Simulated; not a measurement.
# Geometry relaxation, with input and output: GeH₄ClOF (part 1 of 2)

GeH₄ClOF, computed with RKS PBE/def2-SVP.

The input holds or restrains some coordinates. It belongs to a series of runs on one base structure; here: pulled along the bonds that form and break, towards end A. Figures and captions count atoms from 1; the log counts them from 0 in places.

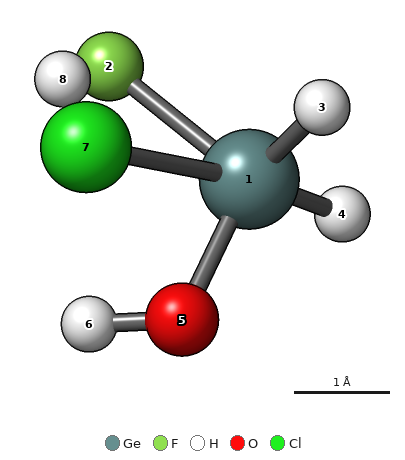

Figure 1. The structure as given in the input (ball-and-stick view, seen at a tilt; atoms are numbered from 1 in the order of the input). Sticks mark near contacts. Bond lengths as drawn: Cl–Ge 2.52 Å, F–Ge 2.03 Å, Ge–H 1.55 Å, Ge–O 1.77 Å and H–O 1.01 Å.

**Input**
```yaml
crystal:
  periodic: [false, false, false]
  atoms:
    - { symbol: Ge, position_ang: [0.0, 0.0, 0.0] }
    - { symbol: F, position_ang: [0.0, 0.0, 2.03] }
    - { symbol: H, position_ang: [1.4616, 0.0, -0.5162] }
    - { symbol: H, position_ang: [-0.73, 1.2648, -0.5162] }
    - { symbol: O, position_ang: [-0.8337, -1.4443, -0.5894] }
    - { symbol: H, position_ang: [-1.2883, -1.91, 0.183] }
    - { symbol: Cl, position_ang: [0.9377, -2.1999, 0.7946] }
    - { symbol: H, position_ang: [0.4704, -1.1036, 1.915] }
basis:
  gaussian: { orbitals: def2-SVP }
hamiltonian:
  xc: pbe
relax:
  f_tol: 0.15
  max_steps: 25
  restrain:
    - { distance: [0, 6], at: 3.42, k: 30.0 }
    - { distance: [7, 1], at: 2.12, k: 30.0 }
    - { distance: [0, 1], at: 1.68, k: 30.0 }
    - { distance: [7, 6], at: 1.37, k: 30.0 }
output:
  orbitals: {}
```

Machine: 2 threads of Arm Neoverse V2, 24 GiB of memory available, shared host.

Launched with:
```bash
dft run input.yaml --threads 2 --pin off --max-ram 3072MiB --backend cpu --events-out ev --progress --plain --runs-dir out
```

**Log**
```
The last accepted step is kept in [file] (removed where the run ends without a failure and the disk answers)
Engine: dft, aarch64-unknown-linux-gnu
Functional definition: PBE
  parameter kappa = 0.804
  parameter beta = 0.06672455060314922
  exchange = pbe_x(kappa = kappa, mu = beta*pi^2/3)
  correlation = pbe_c(beta = beta)
1069 factors; their error is unknown
mean field evaluation 1: about -73828.8416 eV, gradient 6.4e1 eV
mean field evaluation 2: about -73736.2098 eV, gradient 1.8e2 eV
mean field evaluation 4: about -73835.0970 eV, gradient 2.1e1 eV
mean field evaluation 8: about -73835.8662 eV, gradient 9.9e-2 eV
mean field evaluation 16: about -73835.8088 eV, gradient 1.7e-5 eV
mean field -73835.80877766 eV, -2713.4159248704 hartree, gradient 1.7e-5 eV, S^2 0.000000; 0 other end points of the search recorded, 0 dependent functions left out
the calculation of the forces begins
reference -73835.80880872 eV, -2713.4159260116 hartree; 35, 35 occupied and 63, 63 virtual orbitals, 1069 factors
relax step   1: F+E_penalty+E_count = -73835.80877766 eV  Δ(F+E_penalty+E_count) = +0.000e0 eV  max|allowed force component| = 3.604e0 eV/Å  E_restraint = 27.60113155 eV  max|allowed force component, restraints' pulls added| = 3.107e1 eV/Å  Δτ_max = 0.0000 Å  (27 SCF iters, accepted)
  distance Ge 0 - Cl 6 = 2.5200 Å
  distance H 7 - F 1 = 1.2052 Å
  distance Ge 0 - F 1 = 2.0300 Å
  distance H 7 - Cl 6 = 1.6357 Å
these checks for a lower state are left out or cut short: starts, cluster_reference, orbital_swaps, neighbouring_geometries, increment
1069 factors; their error is unknown
mean field -73836.56055448 eV, -2713.4435521589 hartree, gradient 2.1e-5 eV, S^2 0.000000; 0 other end points of the search recorded, 0 dependent functions left out
[... from here on the field's lines of each further geometry are left out, up to the last ...]
relax step   2: F+E_penalty+E_count = -73836.56055448 eV  Δ(F+E_penalty+E_count) = -7.518e-1 eV  max|allowed force component| = 2.888e0 eV/Å  E_restraint = 13.16061375 eV  max|allowed force component, restraints' pulls added| = 2.275e1 eV/Å  Δτ_max = 0.1949 Å  (33 SCF iters, accepted)
relax step   3: F+E_penalty+E_count = -73837.02869959 eV  Δ(F+E_penalty+E_count) = -4.681e-1 eV  max|allowed force component| = 4.228e0 eV/Å  E_restraint = 3.82063151 eV  max|allowed force component, restraints' pulls added| = 1.083e1 eV/Å  Δτ_max = 0.1948 Å  (32 SCF iters, accepted)
relax step   4: F+E_penalty+E_count = -73837.50353595 eV  Δ(F+E_penalty+E_count) = -4.748e-1 eV  max|allowed force component| = 3.356e0 eV/Å  E_restraint = 0.33565165 eV  max|allowed force component, restraints' pulls added| = 3.511e0 eV/Å  Δτ_max = 0.1905 Å  (29 SCF iters, accepted)
relax step   5: F+E_penalty+E_count = -73837.89388277 eV  Δ(F+E_penalty+E_count) = -3.903e-1 eV  max|allowed force component| = 1.911e0 eV/Å  E_restraint = 0.05160827 eV  max|allowed force component, restraints' pulls added| = 7.658e-1 eV/Å  Δτ_max = 0.1957 Å  (30 SCF iters, accepted)
relax step   6: F+E_penalty+E_count = -73837.94724948 eV  Δ(F+E_penalty+E_count) = -5.337e-2 eV  max|allowed force component| = 1.837e0 eV/Å  E_restraint = 0.04821337 eV  max|allowed force component, restraints' pulls added| = 5.652e-1 eV/Å  Δτ_max = 0.1456 Å  (27 SCF iters, accepted)
relax step   7: F+E_penalty+E_count = -73837.92102389 eV  Δ(F+E_penalty+E_count) = +2.623e-2 eV  max|allowed force component| = 1.883e0 eV/Å  E_restraint = 0.04268127 eV  max|allowed force component, restraints' pulls added| = 1.883e0 eV/Å  Δτ_max = 0.1969 Å  (31 SCF iters, rejected (line search))
relax step   8: F+E_penalty+E_count = -73838.00368549 eV  Δ(F+E_penalty+E_count) = -5.644e-2 eV  max|allowed force component| = 1.676e0 eV/Å  E_restraint = 0.05251388 eV  max|allowed force component, restraints' pulls added| = 7.411e-1 eV/Å  Δτ_max = 0.0958 Å  (27 SCF iters, accepted)
relax step   9: F+E_penalty+E_count = -73838.04584720 eV  Δ(F+E_penalty+E_count) = -4.216e-2 eV  max|allowed force component| = 1.649e0 eV/Å  E_restraint = 0.05125421 eV  max|allowed force component, restraints' pulls added| = 4.641e-1 eV/Å  Δτ_max = 0.1000 Å  (27 SCF iters, accepted)
relax step  10: F+E_penalty+E_count = -73838.09243178 eV  Δ(F+E_penalty+E_count) = -4.658e-2 eV  max|allowed force component| = 1.620e0 eV/Å  E_restraint = 0.05104494 eV  max|allowed force component, restraints' pulls added| = 2.112e-1 eV/Å  Δτ_max = 0.1500 Å  (30 SCF iters, accepted)
relax step  11: F+E_penalty+E_count = -73838.10564902 eV  Δ(F+E_penalty+E_count) = -1.322e-2 eV  max|allowed force component| = 1.550e0 eV/Å  E_restraint = 0.05292636 eV  max|allowed force component, restraints' pulls added| = 1.630e-1 eV/Å  Δτ_max = 0.1076 Å  (29 SCF iters, accepted)
the calculation of the forces begins
reference -73838.10965492 eV, -2713.5004805500 hartree; 35, 35 occupied and 63, 63 virtual orbitals, 1069 factors
relax step  12: F+E_penalty+E_count = -73838.10962192 eV  Δ(F+E_penalty+E_count) = -3.973e-3 eV  max|allowed force component| = 1.585e0 eV/Å  E_restraint = 0.05211825 eV  max|allowed force component, restraints' pulls added| = 5.158e-2 eV/Å  Δτ_max = 0.0632 Å  (24 SCF iters, accepted)
  distance Ge 0 - Cl 6 = 3.4273 Å
  distance H 7 - F 1 = 2.1141 Å
  distance Ge 0 - F 1 = 1.7294 Å
  distance H 7 - Cl 6 = 1.3392 Å
1069 factors; their error is unknown
mean field evaluation 96: about -73838.1414 eV, gradient 3.6e0 eV
```

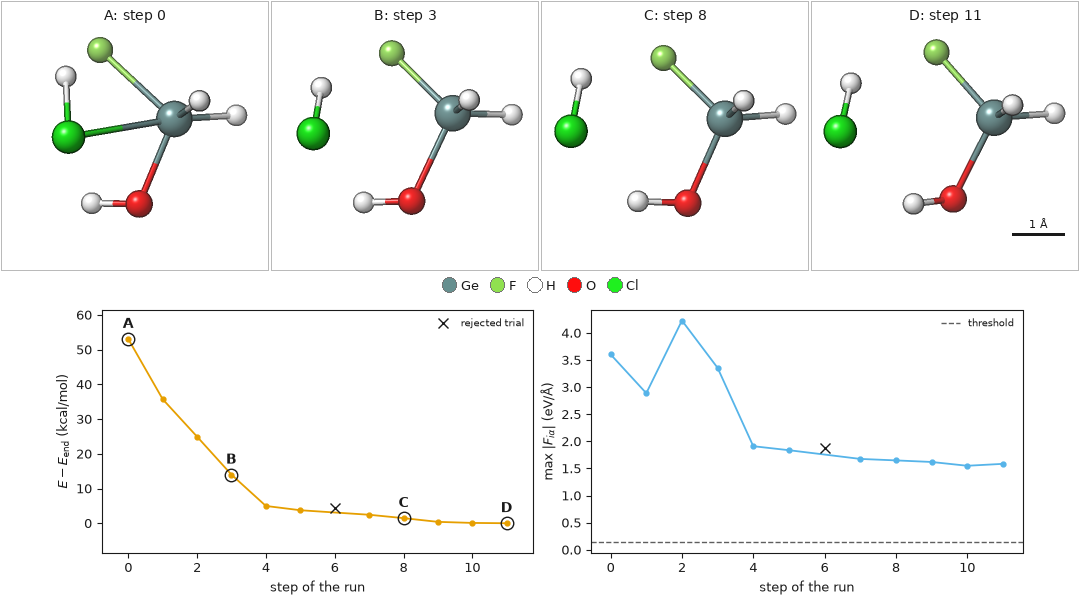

Figure 2. Frames of the restrained relaxation (ball-and-stick view, seen at a tilt) above the curves, on which the letters mark them (the first geometry is step 0 here and step 1 in the log).

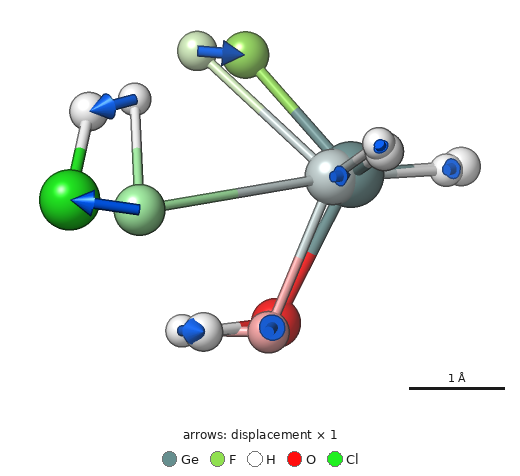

Figure 3. Start (faint) and end (solid) with the displacements as blue arrows, at true length (ball-and-stick view, seen at a tilt). The two geometries are laid on each other by the best rigid fit. The atom that moves furthest after the best rigid fit is Cl7 (0.75 Å). By element the largest moves are Cl 0.75 Å, H 0.62 Å, F 0.51 Å, O 0.49 Å, Ge 0.25 Å. Distances before and after: Ge1–Cl7 2.520 → 3.427 Å, Ge1–F2 2.030 → 1.729 Å, Cl7–H8 1.636 → 1.339 Å, O5–H6 1.010 → 0.980 Å. Bonds break: Ge1–Cl7 (2.52 → 3.43 Å). Among the angles that change: H3–Ge1–H4 109.5° → 116.8°, H3–Ge1–O5 109.5° → 114.3°, H4–Ge1–O5 109.5° → 105.3°. After 11 geometry steps the energy has fallen by 53.1 kcal/mol. Largest force component: 3.6 eV/Å at the start, 1.6 eV/Å at the end. The line search rejected the trial step at point 6 (counted from 0) and went back. (Atoms are counted from 1 in the order of the input.)

```
mean field -73838.10962192 eV, -2713.5004793373 hartree, gradient 6.4e-5 eV, S^2 0.000000; 1 other end points of the search recorded, 0 dependent functions left out
the calculation of the forces begins
reference -73838.10965492 eV, -2713.5004805500 hartree; 35, 35 occupied and 63, 63 virtual orbitals, 1069 factors
Total energy: -73838.10965492 eV, -2713.5004805500 hartree
Atom 0 at    -0.130990     0.217553    -0.060722 Å, force    -0.251929     0.084996    -1.585418 eV/Å
Atom 1 at     0.015651     0.326442     1.659003 Å, force     0.177137    -0.091837     1.523903 eV/Å
Atom 2 at     1.314167     0.055137    -0.585352 Å, force     0.030485     0.006776    -0.014597 eV/Å
Atom 3 at    -0.898693     1.475963    -0.514260 Å, force     0.010803     0.008627    -0.002366 eV/Å
Atom 4 at    -1.205146    -1.149948    -0.439281 Å, force     0.025261     0.022582     0.031432 eV/Å
Atom 5 at    -0.768029    -1.978303    -0.149286 Å, force    -0.006064    -0.025781    -0.011684 eV/Å
Atom 6 at     1.032753    -2.694044     1.323084 Å, force    -0.185267     0.524624     0.584074 eV/Å
Atom 7 at     0.657987    -1.645800     2.067614 Å, force     0.199574    -0.529989    -0.525344 eV/Å
Dipole moment:     0.211751     0.058287    -0.041653 e Å
```

**Trajectory as extended XYZ (Å, eV, eV/Å), 12 frames, from step=1 to step=12**
```
8
Properties=species:S:1:pos:R:3:forces:R:3 step=1 energy=-73835.80878
Ge    0.0000    0.0000    0.0000    0.7633  -0.2138  -0.5569
F     0.0000    0.0000    2.0300   -0.0784   0.1214  -0.9324
H     1.4616    0.0000   -0.5162   -0.0998   0.4828   0.1199
H    -0.7300    1.2648   -0.5162   -0.3590   0.2652   0.6523
O    -0.8337   -1.4443   -0.5894   -3.6037   0.6205  -0.6734
H    -1.2883   -1.9100    0.1830    0.7721   0.5231  -1.2814
Cl    0.9377   -2.1999    0.7946    2.2691  -1.2017   3.4710
H     0.4704   -1.1036    1.9150    0.3363  -0.5976  -0.7992
8
Properties=species:S:1:pos:R:3:forces:R:3 step=2 energy=-73836.56055
Ge   -0.0533    0.1114    0.0056    1.5706  -2.6548   0.3081
F    -0.0468    0.1090    1.9575   -0.0493  -0.0646  -1.6568
H     1.4526    0.0076   -0.5119   -0.7055   0.3912   0.4649
H    -0.7427    1.2834   -0.5153   -1.1311   1.6219  -0.1118
O    -0.8526   -1.4156   -0.5877   -1.6544   1.2374   0.4129
H    -1.2820   -1.9057    0.1738    0.6267   0.4866  -0.9268
Cl    1.0112   -2.3392    0.9094    0.6293   0.4411   2.8884
H     0.5312   -1.2439    1.8693    0.7137  -1.4588  -1.3789
8
Properties=species:S:1:pos:R:3:forces:R:3 step=3 energy=-73837.02870
Ge   -0.0916    0.2036    0.0231    2.1469  -4.2284   0.1683
F    -0.1057    0.2412    1.8631   -0.0405  -0.0883  -1.0555
H     1.4378    0.0117   -0.5016   -1.0136   0.4837   0.5893
H    -0.7642    1.3165   -0.5231   -1.6314   2.4764  -0.7621
O    -0.8571   -1.3919   -0.5750   -0.7038   1.6480   0.6329
H    -1.2758   -1.9003    0.1671    0.4160   0.4209  -0.5442
Cl    1.0652   -2.4528    1.0013    0.1460   0.6929   2.0676
H     0.6093   -1.4209    1.8458    0.6804  -1.4052  -1.0962
```

Time and hardware: the PBE/def2-SVP relaxation behind this (8 atoms in its input) took 22 s on 2 threads of Arm Neoverse V2. The machine was shared, and the program was a development build.
